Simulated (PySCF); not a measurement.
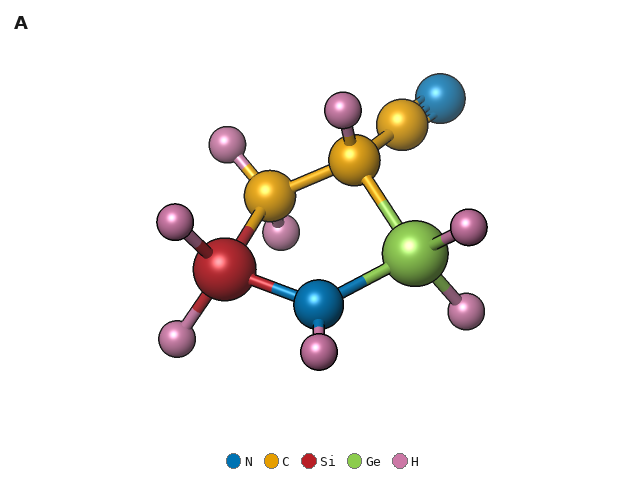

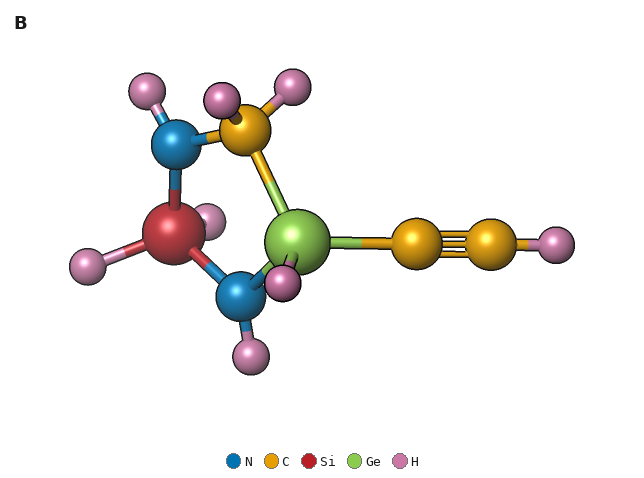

2 stationary structures of one formula. Geometries: GFN2-xTB. Electronic energies: B3LYP/def2-SVPD (PySCF 2.14.0), without zero-point energy. No frequency run is at hand to confirm each as a minimum.

### Are they conformers, stereoisomers or constitutional isomers?

They are constitutional isomers of C3H8GeN2Si: A `N#C[C@H]1C[SiH2][NH][GeH2]1`, B `C#[C][Ge@H]1[CH2]N[SiH2][NH]1`.

### Which structure is the most stable?

A is lowest; B lies 20.9 kcal/mol above it.

The geometry is semi-empirical. Around Ge, Si such bond lengths and angles can be off by a tenth of an ångström or more and by several degrees, and values that hang on the shape move with them.

Timing: two timed runs behind this (TDDFT B3LYP/def2-SVPD; inputs of 15 atoms) took 99 s of wall time each, on one thread of Arm Neoverse N1. The hosts were shared, so the times are rough.
